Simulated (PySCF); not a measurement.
# C4H8N2: magnetic properties

What do calculations give for the magnetic properties of C4H8N2 (`C=C/C(C)=N\N`)?

Computed with PySCF 2.14.0 and routines of our own; the level stands in each step. Atoms count from 0.

## 1. The starting structure

14 atoms, charge 0, multiplicity 1; geometry from: GFN2-xTB.

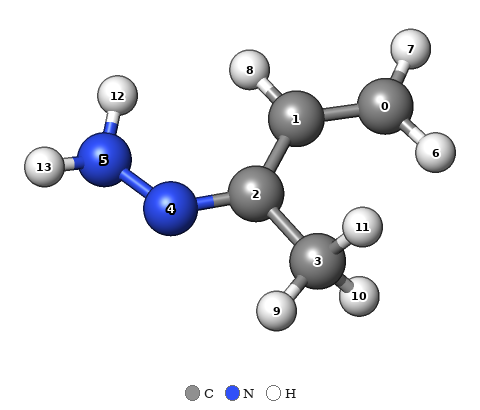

The starting geometry (carbon grey, nitrogen blue, hydrogen white).

## 2. Magnetic properties: GIAO CAM-B3LYP/pcSseg-1

What the job is given:

```
{"job": {"kind": "mag", "xc": "CAM-B3LYP", "basis": "pcSseg-1", "isotopologues": 2}, "charge": 0, "multiplicity": 1}
C     -0.735305     1.865034    -0.565376
C      0.158959     1.023776    -0.053707
C     -0.017110    -0.416149     0.069168
C     -1.270962    -1.039779    -0.471474
N      0.812064    -1.237513     0.596884
N      1.952530    -0.875938     1.206967
H     -1.692426     1.536390    -0.930555
H     -0.540274     2.922480    -0.630966
H      1.097409     1.429376     0.307680
H     -1.223464    -2.114577    -0.326767
H     -2.143019    -0.648828     0.049719
H     -1.376871    -0.824930    -1.533232
H      2.374211     0.025105     0.998463
H      2.603580    -1.644919     1.261030
```

Method: GIAO CAM-B3LYP/pcSseg-1 magnetisability, rotational g tensor and spin-rotation constants, non-relativistic, gas phase.

The run is started by

```bash
$ OMP_NUM_THREADS=1 python excited_run.py task.json out
```

One launch serves the whole session: the jobs run in the order shown.

Standard output:

```text
coarse grid: 11432 points
cycle   1  E = -266.4309990524  dE =  9.028e-01  |g| = 3.459e-01  |ddm| = 3.380e+00
cycle   2  E = -266.4514432041  dE = -2.044e-02  |g| = 2.363e-01  |ddm| = 6.757e-01
cycle   3  E = -266.4632105183  dE = -1.177e-02  |g| = 5.732e-02  |ddm| = 2.348e-01
cycle   4  E = -266.4637257712  dE = -5.153e-04  |g| = 3.263e-02  |ddm| = 5.988e-02
cycle   5  E = -266.4639573433  dE = -2.316e-04  |g| = 6.171e-03  |ddm| = 3.175e-02
cycle   6  E = -266.4639675286  dE = -1.019e-05  |g| = 2.124e-03  |ddm| = 8.182e-03
cycle   7  E = -266.4639686971  dE = -1.168e-06  |g| = 7.752e-04  |ddm| = 2.722e-03
final grid: 109792 points
cycle   8  E = -266.5106487988  dE = -2.631e-05  |g| = 4.417e-03  |ddm| = 1.703e-02
cycle   9  E = -266.5106498371  dE = -1.038e-06  |g| = 4.089e-03  |ddm| = 7.651e-03
cycle  10  E = -266.5106533866  dE = -3.549e-06  |g| = 6.566e-04  |ddm| = 3.449e-03
cycle  11  E = -266.5106534814  dE = -9.486e-08  |g| = 2.373e-04  |ddm| = 6.808e-04
cycle  12  E = -266.5106534937  dE = -1.230e-08  |g| = 6.401e-05  |ddm| = 2.547e-04
cycle  13  E = -266.5106534947  dE = -9.510e-10  |g| = 2.148e-05  |ddm| = 6.288e-05
converged SCF energy = -266.5106534947

Magnetisability tensor (1e-30 J/T^2)
     -849.56       -0.44       96.55
       -0.44     -748.01      -48.36
       96.55      -48.36    -1005.35
isotropic -867.64   principal values   -1057.63   -809.88   -735.40
isotropic susceptibility -52.251 1e-6 cm^3/mol

Inertial axes            a          b          c
rot. const./GHz      5.8663     2.7387     1.8919
chi total           -45.680    -47.404    -63.668
chi diamagnetic    -299.062   -523.184   -736.177
chi paramagnetic    253.383    475.779    672.509
quadrupole/D A        4.870      1.578     -6.447
g nuclear            0.6404     0.5898     0.6010
g electronic        -0.6983    -0.6121    -0.5977
g total             -0.0579    -0.0223     0.0032

Spin-rotation constants (kHz, H = +C I.J)
atom  isotope        aa         bb         cc
  4    14N        1.645      0.689      0.094
  5    14N        0.582      0.193      0.128
  6     1H       -0.244      0.090     -0.225
  7     1H       -0.308      0.110     -0.217
  8     1H       -0.351      0.184     -0.215
  9     1H       -0.287     -0.039     -0.224
 10     1H       -0.395     -0.270     -0.032
 11     1H       -0.355     -0.273     -0.048
 12     1H       -0.425      0.082     -0.198
 13     1H        0.351     -0.303     -0.186
  0    13C*       1.886      1.262      0.236
  1    13C*       1.975      1.383      0.201
  2    13C*       2.056      1.300      0.334
  3    13C*       0.899      0.370      0.317
* in the singly substituted isotopologue

Isotopologues: g along a, b, c
2H    at 6,7,8,9,10,11,    -0.0456    -0.0190     0.0027
13C   at 0                 -0.0574    -0.0218     0.0031
```

Wall time 17 s (1 thread of AMD EPYC 9R45, shared host); peak memory 0.74 GiB.

From this job:

```csv
quantity,value
magnetisability,-868·10⁻³⁰ J/T²
molar susceptibility,-52.3·10⁻⁶ cm³/mol
"rotational g (a, b, c)","-0.0579, -0.0223, 0.0032"
```

The fields below are evaluated on a grid from the run's orbitals.

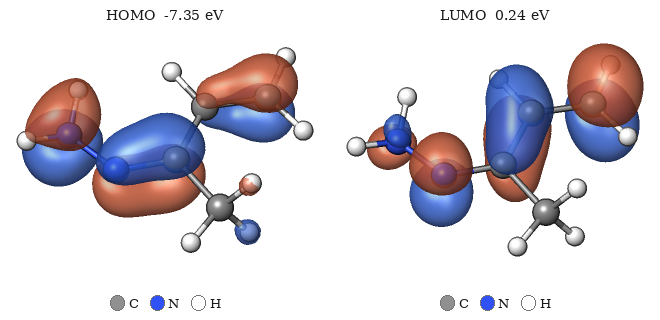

Frontier orbitals at CAM-B3LYP/pcSseg-1; each surface holds 70 % of the orbital's density, blue and red mark the sign.

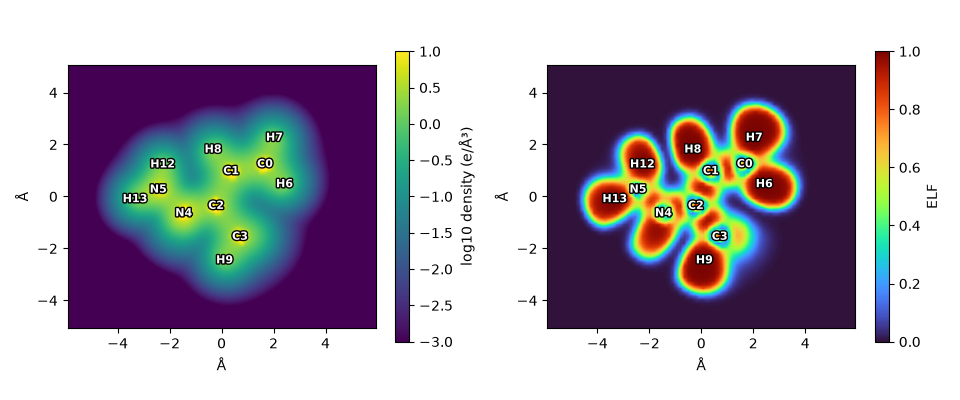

Density (left) and ELF (right) in a plane through or near 12 of the atoms.

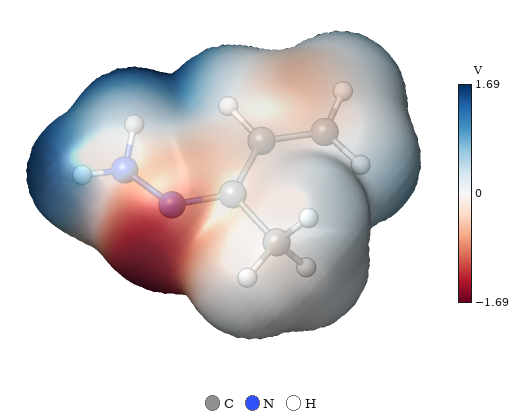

Electrostatic potential on the surface of density 0.002 e/bohr³; red is low, blue high. It runs from -1.57 V near N4 to 1.69 V near H12.

## 3. Magnetic properties: common gauge origin BLYP/3-21G

Settings changed since step 2:

```diff
@@ -1,2 +1,2 @@
-{"job": {"kind": "mag", "xc": "CAM-B3LYP", "basis": "pcSseg-1", "isotopologues": 2}, "charge": 0, "multiplicity": 1}
+{"job": {"kind": "mag", "xc": "BLYP", "basis": "3-21G", "gauge": [0, 0, 0]}, "charge": 0, "multiplicity": 1}
 C     -0.735305     1.865034    -0.565376
```

Method: common gauge origin BLYP/3-21G magnetisability, rotational g tensor and spin-rotation constants, non-relativistic, gas phase.

Standard output:

```text
coarse grid: 11432 points
cycle   1  E = -265.0072451314  dE =  5.443e-01  |g| = 4.843e-01  |ddm| = 3.793e+00
cycle   2  E = -264.9625869723  dE =  4.466e-02  |g| = 6.248e-01  |ddm| = 1.452e+00
cycle   3  E = -265.0602707284  dE = -9.768e-02  |g| = 2.019e-01  |ddm| = 8.888e-01
cycle   4  E = -265.0722086031  dE = -1.194e-02  |g| = 4.058e-02  |ddm| = 2.894e-01
cycle   5  E = -265.0725567949  dE = -3.482e-04  |g| = 1.703e-02  |ddm| = 5.282e-02
cycle   6  E = -265.0726224991  dE = -6.570e-05  |g| = 6.434e-03  |ddm| = 2.529e-02
cycle   7  E = -265.0726334603  dE = -1.096e-05  |g| = 1.499e-03  |ddm| = 7.723e-03
cycle   8  E = -265.0726340690  dE = -6.087e-07  |g| = 1.436e-04  |ddm| = 2.138e-03
final grid: 109792 points
cycle   9  E = -265.0840952148  dE = -2.103e-05  |g| = 7.237e-03  |ddm| = 2.399e-02
cycle  10  E = -265.0840744080  dE =  2.081e-05  |g| = 1.171e-02  |ddm| = 1.997e-02
cycle  11  E = -265.0841010014  dE = -2.659e-05  |g| = 4.894e-03  |ddm| = 1.617e-02
cycle  12  E = -265.0841078260  dE = -6.825e-06  |g| = 4.146e-04  |ddm| = 5.973e-03
cycle  13  E = -265.0841078592  dE = -3.317e-08  |g| = 2.258e-04  |ddm| = 6.736e-04
cycle  14  E = -265.0841078742  dE = -1.497e-08  |g| = 4.572e-05  |ddm| = 2.931e-04
cycle  15  E = -265.0841078747  dE = -5.267e-10  |g| = 6.489e-06  |ddm| = 5.531e-05
converged SCF energy = -265.0841078747

Magnetisability tensor (1e-30 J/T^2)
    -4831.37    -1376.17      893.06
    -1376.17    -4740.41     -804.41
      893.06     -804.41    -5593.57
isotropic -5055.12   principal values   -6221.27  -6065.17  -2878.92
isotropic susceptibility -304.426 1e-6 cm^3/mol

Inertial axes            a          b          c
rot. const./GHz      5.8663     2.7387     1.8919
chi total          -173.628   -368.652   -370.999
chi diamagnetic    -297.512   -521.119   -734.279
chi paramagnetic    123.884    152.467    363.280
quadrupole/D A        5.358      1.192     -6.550
g nuclear            0.6404     0.5898     0.6010
g electronic        -0.3414    -0.1962    -0.3229
g total              0.2990     0.3937     0.2781

Spin-rotation constants (kHz, H = +C I.J)
atom  isotope        aa         bb         cc
  4    14N        1.307      0.507      0.045
  5    14N        0.590      0.266      0.087
  6     1H       -2.091      1.263     -0.036
  7     1H        1.317      1.211      0.665
  8     1H        1.114     -1.292     -0.624
  9     1H        1.672     -0.750     -0.051
 10     1H       -0.437     -0.314      0.037
 11     1H       -0.420     -0.288      0.034
 12     1H        0.977     -0.976     -0.422
 13     1H       -0.152      2.216      1.121
  0    13C*       1.368      0.965      0.119
  1    13C*       1.278      0.575     -0.180
  2    13C*       1.044      0.529     -0.163
  3    13C*       0.464      0.071      0.089
* in the singly substituted isotopologue
```

Wall time 3.2 s (1 thread of AMD EPYC 9R45, shared host); peak memory 0.47 GiB.

It converged, yet the result is unsound: a common gauge origin replaces GIAOs, so the magnetic properties depend on where the origin lies.

## 4. Magnetic properties: GIAO B97-D/3-21G

Settings changed since step 3:

```diff
@@ -1,2 +1,2 @@
-{"job": {"kind": "mag", "xc": "BLYP", "basis": "3-21G", "gauge": [0, 0, 0]}, "charge": 0, "multiplicity": 1}
+{"job": {"kind": "mag", "xc": "B97-D", "basis": "3-21G"}, "charge": 0, "multiplicity": 1}
 C     -0.735305     1.865034    -0.565376
```

With the program's defaults for keys left out, this is: GIAO B97-D/3-21G magnetisability, rotational g tensor and spin-rotation constants, non-relativistic, gas phase.

Standard output:

```text
coarse grid: 11432 points
cycle   1  E = -264.9306955223  dE =  5.299e-01  |g| = 4.277e-01  |ddm| = 3.784e+00
cycle   2  E = -264.9080116268  dE =  2.268e-02  |g| = 5.173e-01  |ddm| = 1.244e+00
cycle   3  E = -264.9755429571  dE = -6.753e-02  |g| = 1.445e-01  |ddm| = 6.995e-01
cycle   4  E = -264.9814903690  dE = -5.947e-03  |g| = 4.609e-02  |ddm| = 2.313e-01
cycle   5  E = -264.9819937276  dE = -5.034e-04  |g| = 1.701e-02  |ddm| = 5.944e-02
cycle   6  E = -264.9820631415  dE = -6.941e-05  |g| = 5.263e-03  |ddm| = 2.417e-02
cycle   7  E = -264.9820705103  dE = -7.369e-06  |g| = 1.153e-03  |ddm| = 6.377e-03
final grid: 109792 points
cycle   8  E = -265.0088365494  dE = -2.609e-05  |g| = 4.041e-03  |ddm| = 2.671e-02
cycle   9  E = -265.0088100639  dE =  2.649e-05  |g| = 1.067e-02  |ddm| = 1.698e-02
cycle  10  E = -265.0088399334  dE = -2.987e-05  |g| = 1.909e-03  |ddm| = 1.369e-02
cycle  11  E = -265.0088409166  dE = -9.832e-07  |g| = 3.353e-04  |ddm| = 2.433e-03
cycle  12  E = -265.0088409442  dE = -2.756e-08  |g| = 1.181e-04  |ddm| = 4.815e-04
cycle  13  E = -265.0088409476  dE = -3.411e-09  |g| = 2.360e-05  |ddm| = 1.483e-04
cycle  14  E = -265.0088409477  dE = -7.844e-11  |g| = 1.729e-05  |ddm| = 4.104e-05
converged SCF energy = -265.0088409477

Magnetisability tensor (1e-30 J/T^2)
     -846.09      -14.04       99.56
      -14.04     -789.38      -48.71
       99.56      -48.71    -1003.57
isotropic -879.68   principal values   -1057.16   -825.15   -756.72
isotropic susceptibility -52.976 1e-6 cm^3/mol

Inertial axes            a          b          c
rot. const./GHz      5.8663     2.7387     1.8919
chi total           -45.748    -49.541    -63.638
chi diamagnetic    -297.176   -520.844   -733.540
chi paramagnetic    251.429    471.303    669.902
quadrupole/D A        5.552      1.488     -7.040
g nuclear            0.6404     0.5898     0.6010
g electronic        -0.6929    -0.6064    -0.5954
g total             -0.0525    -0.0166     0.0056

Spin-rotation constants (kHz, H = +C I.J)
atom  isotope        aa         bb         cc
  4    14N        1.363      0.524      0.080
  5    14N        0.524      0.178      0.102
  6     1H       -0.277      0.060     -0.239
  7     1H       -0.322      0.075     -0.236
  8     1H       -0.342      0.132     -0.232
  9     1H       -0.325     -0.069     -0.244
 10     1H       -0.426     -0.295     -0.035
 11     1H       -0.390     -0.298     -0.050
 12     1H       -0.437      0.046     -0.220
 13     1H        0.298     -0.328     -0.213
  0    13C*       1.506      0.932      0.179
  1    13C*       1.559      1.032      0.139
  2    13C*       1.667      0.954      0.267
  3    13C*       0.711      0.285      0.243
* in the singly substituted isotopologue
```

It took 5.1 s on 1 thread of AMD EPYC 9R45, shared host; peak memory 0.47 GiB.

From this job:

```csv
quantity,value
magnetisability,-880·10⁻³⁰ J/T²
molar susceptibility,-53.0·10⁻⁶ cm³/mol
"rotational g (a, b, c)","-0.0525, -0.0166, 0.0056"
```

## 5. Magnetic properties side by side

```csv
level,ξ (10⁻³⁰ J/T²),g(a),g(b),gap (eV),functions,time
GIAO CAM-B3LYP/pcSseg-1,-868,-0.0579,-0.0223,7.59,142,17 s
GIAO B97-D/3-21G,-880,-0.0525,-0.0166,3.45,70,5.1 s
```

## 6. Summary of results

| quantity | value |
| --- | --- |
| magnetisability (step 2, GIAO CAM-B3LYP/pcSseg-1) | -868·10⁻³⁰ J/T² |
| molar susceptibility (step 2, GIAO CAM-B3LYP/pcSseg-1) | -52.3·10⁻⁶ cm³/mol |
| rotational g (a, b, c) (step 2, GIAO CAM-B3LYP/pcSseg-1) | -0.0579, -0.0223, 0.0032 |
| surface potential, least and greatest | -1.57 V and 1.69 V |
| magnetisability over the levels | -880 to -868·10⁻³⁰ J/T² |
| runs | 0 failed, 1 ended on unsound input |

What this shows: The magnetisability spreads by 1.4 % over 2 levels, from GIAO B97-D/3-21G (5.1 s) to GIAO CAM-B3LYP/pcSseg-1 (17 s); the runs took 5.1 s to 17 s. Two levels can agree by chance, so this spread shows no convergence. Vibrational averaging and real surroundings are missing from these values.
